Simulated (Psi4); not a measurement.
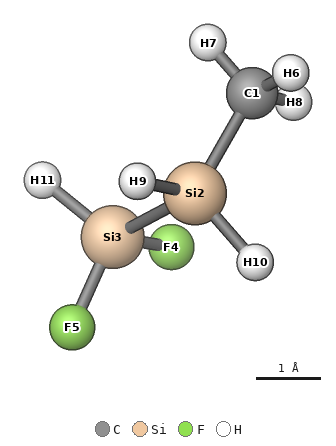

*The structure as given in the input (ball-and-stick view, seen at a tilt; atoms are numbered from 1 in the order of the input).*

Bond lengths as drawn: C–H 1.09 Å, C–Si 1.87 Å, F–Si 1.59 to 1.60 Å, H–Si 1.48 to 1.49 Å and Si–Si 2.34 Å.

## Single-point calculation of CH₆F₂Si₂

- system: CH₆F₂Si₂, SMILES C[SiH2][SiH](F)F
- method: PBE0/cc-pVDZ, RKS (Psi4 1.11)

The geometry comes from this level: PBE0-D4/def2-TZVP.

## Input file (run.py)
```python
import psi4

psi4.set_memory(1600000000)
psi4.set_num_threads(1)
psi4.core.set_output_file('psi4.out', False)

molecule = psi4.geometry("""
C     -1.201900     0.555800     1.159700
Si    -0.084000     0.821700    -0.321600
Si     1.152100    -1.117600    -0.774200
F      0.151700    -2.342900    -0.993500
F      1.979700    -0.947500    -2.126700
H     -1.781500     1.457600     1.368100
H     -0.619700     0.313200     2.051300
H     -1.899500    -0.263600     0.974200
H      0.884600     1.924000    -0.066100
H     -0.873200     1.165400    -1.535900
H      2.116800    -1.539000     0.272600
symmetry c1
""")

psi4.set_options({
    'basis': 'cc-pVDZ',
    'reference': 'rks',
    'scf_type': 'df',
    'diis_max_vecs': 4,
})

E = psi4.energy('pbe0')
print('E =', round(E, 9))
```

Launched with:
```bash
python run.py
```

## The program's output
```
=> Loading Basis Set <=

    Name: CC-PVDZ
    Role: ORBITAL
    Keyword: BASIS

         ---------------------------------------------------------
                                   SCF
                              RKS Reference
                        1 Threads,   1525 MiB Core
         ---------------------------------------------------------

  ==> Geometry <==

    Molecular point group: c1
    Full point group: C1

    Geometry (in Angstrom), charge = 0, multiplicity = 1:

       Center              X                  Y                   Z               Mass
    ------------   -----------------  -----------------  -----------------  -----------------
         C           -1.681937494085     1.100807993779     1.810886721301    12.000000000000
         SI          -0.564037494085     1.366707993779     0.329586721301    27.976926534650
         SI           0.672062505915    -0.572592006221    -0.123013278699    27.976926534650
         F           -0.328337494085    -1.797892006221    -0.342313278699    18.998403162730
         F            1.499662505915    -0.402492006221    -1.475513278699    18.998403162730
         H           -2.261537494085     2.002607993779     2.019286721301     1.007825032230
         H           -1.099737494085     0.858207993779     2.702486721301     1.007825032230
         H           -2.379537494085     0.281407993779     1.625386721301     1.007825032230
         H            0.404562505915     2.469007993779     0.585086721301     1.007825032230
         H           -1.353237494085     1.710407993779    -0.884713278699     1.007825032230
         H            1.636762505915    -0.993992006221     0.923786721301     1.007825032230

  Running in c1 symmetry.

  Rotational constants: A =      0.16805  B =      0.05787  C =      0.04704 [cm^-1]
  Rotational constants: A =   5038.07197  B =   1734.92891  C =   1410.20650 [MHz]
  Nuclear repulsion =  301.557082841753527

  Charge       = 0
  Multiplicity = 1
  Electrons    = 58
  Nalpha       = 29
  Nbeta        = 29

  ==> Algorithm <==

  SCF Algorithm Type is DF.
  DIIS enabled.
  MOM disabled.
  Fractional occupation disabled.
  Guess Type is SAD.
  Energy threshold   = 1.00e-06
  Density threshold  = 1.00e-06
  Integral threshold = 1.00e-12

  ==> Primary Basis <==

  Basis Set: CC-PVDZ
    Blend: CC-PVDZ
    Number of shells: 52
    Number of basis functions: 108
    Number of Cartesian functions: 113
    Spherical Harmonics?: true
    Max angular momentum: 2

  ==> DFT Potential <==

   => LibXC <=

    Version 7.1.2

   => Composite Functional: PBE0 <=

    PBE0 Hyb-GGA Exchange-Correlation Functional

    Deriv               =              1
    GGA                 =           TRUE
    Meta                =          FALSE

    Exchange Hybrid     =           TRUE
    MP2 Hybrid          =          FALSE

   => Exchange Functionals <=

    0.7500   Perdew, Burke & Ernzerhof

   => Exact (HF) Exchange <=

    0.2500               HF

   => Correlation Functionals <=

    1.0000   Perdew, Burke & Ernzerhof

   => LibXC Density Thresholds  <==

    XC_HYB_GGA_XC_PBEH:  1.00E-15

   => Molecular Quadrature <=

    Radial Scheme          =       TREUTLER
    Pruning Scheme         =           NONE
    Nuclear Scheme         =       TREUTLER

    Blocking Scheme        =         OCTREE
    BS radius alpha        =              1
    Pruning alpha          =              1
    Radial Points          =             75
    Spherical Points       =            302
    Total Points           =         236508
    Total Blocks           =           1826
    Max Points             =            256
    Max Functions          =            108
    Weights Tolerance      =       1.00E-15

   => Loading Basis Set <=

    Name: (CC-PVDZ AUX)
    Role: JKFIT
    Keyword: DF_BASIS_SCF

  ==> Integral Setup <==

  DFHelper Memory: AOs need 0.052 GiB; user supplied 0.565 GiB.
  SCF_SUBTYPE=INCORE selected. In-core MEM_DF algorithm will be used.
  Using in-core AOs.

  ==> MemDFJK: Density-Fitted J/K Matrices <==

    J tasked:                   Yes
    K tasked:                   Yes
    wK tasked:                   No
    Memory [MiB]:               578
    Algorithm:                 Core
    Schwarz Cutoff:           1E-12
    Mask sparsity (%):       4.7840
    Fitting Condition:        1E-10

   => Auxiliary Basis Set <=

  Basis Set: (CC-PVDZ AUX)
    Blend: CC-PVDZ-JKFIT
    Number of shells: 198
    Number of basis functions: 572
    Number of Cartesian functions: 653
    Spherical Harmonics?: true
    Max angular momentum: 3

  Cached 100.0% of DFT collocation blocks in 0.553 [GiB].

  Minimum eigenvalue in the overlap matrix is 6.2830328622E-03.
  Reciprocal condition number of the overlap matrix is 1.2235326054E-03.
    Using symmetric orthogonalization.

  ==> Pre-Iterations <==

  SCF Guess: Superposition of Atomic Densities via on-the-fly atomic UHF (no occupation information).

   -------------------------
    Irrep   Nso     Nmo
   -------------------------
     A        108     108
   -------------------------
    Total     108     108
   -------------------------

  ==> Iterations <==

                           Total Energy        Delta E     RMS |[F,P]|

   @DF-RKS iter SAD:  -819.32294134398012   -8.19323e+02   0.00000e+00
   @DF-RKS iter   1:  -819.78258180624687   -4.59640e-01   6.62771e-03 ADIIS/DIIS
   @DF-RKS iter   2:  -819.67419767623528    1.08384e-01   7.93592e-03 ADIIS/DIIS
   @DF-RKS iter   3:  -820.01266352657854   -3.38466e-01   6.92784e-04 ADIIS/DIIS
   @DF-RKS iter   4:  -820.01471899357909   -2.05547e-03   3.14002e-04 ADIIS/DIIS
   @DF-RKS iter   5:  -820.01519350410831   -4.74511e-04   5.79342e-05 DIIS
   @DF-RKS iter   6:  -820.01521750312884   -2.39990e-05   9.80409e-06 DIIS
   @DF-RKS iter   7:  -820.01521810637212   -6.03243e-07   3.82144e-06 DIIS
   @DF-RKS iter   8:  -820.01521815588114   -4.95090e-08   2.45820e-06 DIIS
   @DF-RKS iter   9:  -820.01521817750267   -2.16215e-08   7.97297e-07 DIIS
  Energy and wave function converged.

  ==> Post-Iterations <==

   Electrons on quadrature grid:
      Ntotal   =   57.9999725413 ; deviation = -2.746e-05

    Orbital Energies [Eh]
    ---------------------

    Doubly Occupied:

       1A    -66.340974     2A    -66.264983     3A    -24.777086
       4A    -24.776883     5A    -10.237045     6A     -5.405319
       7A     -5.338492     8A     -3.742075     9A     -3.739485
      10A     -3.736187    11A     -3.672118    12A     -3.671950
      13A     -3.671577    14A     -1.233952    15A     -1.215011
      16A     -0.736958    17A     -0.594977    18A     -0.537741
      19A     -0.502673    20A     -0.485616    21A     -0.470869
      22A     -0.442006    23A     -0.436905    24A     -0.434188
      25A     -0.427383    26A     -0.398658    27A     -0.356687
      28A     -0.352195    29A     -0.299656

    Virtual:

      30A     -0.003590    31A      0.008917    32A      0.054628
      33A      0.080708    34A      0.087488    35A      0.103754
      36A      0.111849    37A      0.126376    38A      0.132553
      39A      0.152050    40A      0.250760    41A      0.277015
      42A      0.285541    43A      0.297427    44A      0.336171
      45A      0.348243    46A      0.362393    47A      0.374313
      48A      0.387377    49A      0.458212    50A      0.473111
      51A      0.477504    52A      0.500878    53A      0.508398
      54A      0.521159    55A      0.548087    56A      0.556887
      57A      0.608866    58A      0.646015    59A      0.652226
      60A      0.672684    61A      0.708860    62A      0.753869
      63A      0.827234    64A      0.875879    65A      0.880262
      66A      0.904720    67A      1.046305    68A      1.082022
      69A      1.146997    70A      1.222421    71A      1.246900
      72A      1.259101    73A      1.330435    74A      1.337865
      75A      1.363219    76A      1.386410    77A      1.415757
      78A      1.476913    79A      1.483073    80A      1.506184
      81A      1.528392    82A      1.570742    83A      1.626779
      84A      1.650791    85A      1.662790    86A      1.756137
      87A      1.776134    88A      1.903472    89A      1.938887
      90A      1.970361    91A      2.015322    92A      2.134261
      93A      2.153065    94A      2.235472    95A      2.331408
      96A      2.437625    97A      2.473112    98A      2.478776
      99A      3.547672   100A      3.563606   101A      3.572114
     102A      3.573327   103A      3.586803   104A      3.645465
     105A      3.668652   106A      3.734483   107A      3.867137
     108A      3.880898

    Final Occupation by Irrep:
              A
    DOCC [    29 ]
    NA   [    29 ]
    NB   [    29 ]

  @DF-RKS Final Energy:  -820.01521817750267

   => Energetics <=

    Nuclear Repulsion Energy =            301.5570828417535267
    One-Electron Energy =               -1736.9016646968575515
    Two-Electron Energy =                 668.3503642753830718
    DFT Exchange-Correlation Energy =     -53.0210005977817289
    Empirical Dispersion Energy =           0.0000000000000000
    VV10 Nonlocal Energy =                  0.0000000000000000
    Total Energy =                       -820.0152181775026747

Computation Completed

Properties will be evaluated at   0.000000,   0.000000,   0.000000 [a0]

Properties computed using the SCF density matrix

 Multipole Moments:

 ------------------------------------------------------------------------------------
     Multipole            Electronic (a.u.)      Nuclear  (a.u.)        Total (a.u.)
 ------------------------------------------------------------------------------------

 L = 1.  Multiply by 2.5417464519 to convert [e a0] to [Debye]
 Dipole X            :          5.5295756           -5.8393948           -0.3098192
 Dipole Y            :         -7.5394176            8.0250312            0.4856136
 Dipole Z            :         -7.4759415            8.2547580            0.7788165
 Magnitude           :                                                    0.9686917

 ------------------------------------------------------------------------------------

	total time  =          8 seconds =       0.13 minutes
```

## Standard output
```
E = -820.015218178
```

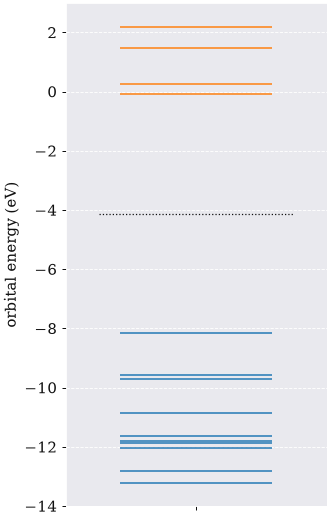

*Orbital energies near the frontier; the dotted line parts filled from empty levels, and levels within 0.02 eV of each other stand side by side.*

Highest filled −8.15 eV, lowest empty −0.10 eV, 8.05 eV apart.

## Results in brief

```csv
quantity,value
outcome,converged
total energy,−820.015218 hartree
basis functions,108
HOMO,−8.15 eV
LUMO,−0.10 eV
dipole moment,2.46 D
hardware,"1 thread of Intel Xeon (Sapphire Rapids), 64 GiB of memory available, shared host"
wall time,10 s
peak memory,0.86 GiB
```
